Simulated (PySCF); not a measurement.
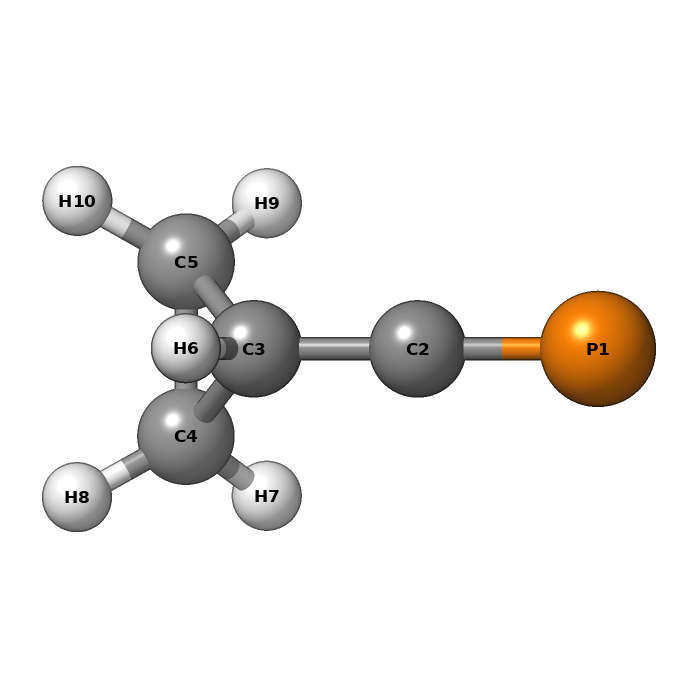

The computed structure is the end point of a GFN2-xTB optimisation. No frequency run is at hand to confirm it as a minimum. Method: B3LYP/pcJ-1 indirect spin-spin coupling, non-relativistic, gas phase (PySCF 2.14.0). Isotopes: 13C, 1H, 31P.

Give the spin–spin coupling constants of these pairs, with the number of bonds between them: P1/C2, P1/C3, P1/H6, P1/C5, P1/C4.

| pair | bonds apart | J (Hz) |
| --- | --- | --- |
| P1, C2 | 1 | 78.5 |
| P1, C3 | 2 | −22.2 |
| P1, H6 | 3 | 13.0 |
| P1, C5 | 3 | 6.7 |
| P1, C4 | 3 | 6.7 |

The geometry is semi-empirical. Around P such bond lengths and angles can be off by a tenth of an ångström or more and by several degrees, and values that hang on the shape move with them.

Run time: the B3LYP/pcJ-1 indirect spin-spin coupling run behind this (10 atoms in its input) took 43 s of wall time on one thread (processor not recorded).
